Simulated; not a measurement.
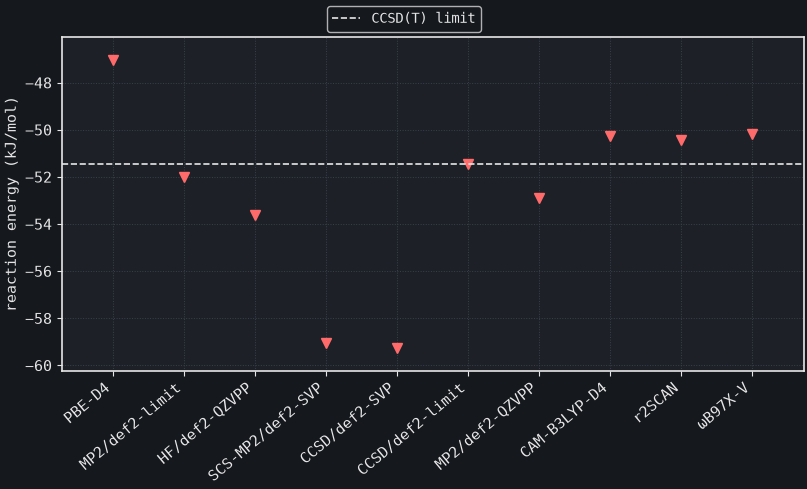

Electronic reaction energy of C₂H₅AlCl₂ (C[CH2][Al]([Cl])[Cl]) + Si₂H₅I ([SiH3][SiH2]I) → AlICl₂ ([Cl][Al]([Cl])[I]) + C₂H₁₀Si₂ (CC[SiH2][SiH3]) (SMILES in brackets) at several levels (functionals in def2-TZVPP unless a basis is named), isolated molecules at PBE0-D4 triple-zeta geometries, minima by their frequencies, no zero-point or thermal terms. The line is frozen-core CCSD(T) at the basis limit (MP2 extrapolated from triple and quadruple zeta, plus CCSD(T) less MP2 in a smaller set). No dispersion term is added to r2SCAN. The distance of SCS-MP2/def2-SVP, CCSD/def2-SVP and MP2/def2-QZVPP to the limit includes basis error. Core potentials past Kr.

### Which level comes closest to the line (CCSD(T) limit), and which misses most?

Closest CCSD/def2-limit (−51.5 kJ/mol), against −51.5 kJ/mol; farthest CCSD/def2-SVP (−59.3 kJ/mol).

### What do zero-point energy and temperature add?

Zero-point change 2.1 kJ/mol; at 298.15 K and 1 bar the CCSD(T) limit plus thermal terms gives an enthalpy of reaction of −50.0 and a free energy of −45.3 kJ/mol (harmonic PBE0-D4 modes, ideal gas).

Note: outer-core shells are correlated without core-valence functions, which makes the correlated values less sure; spin-orbit coupling is left out, and with I it can shift these values; one conformer of each flexible molecule.
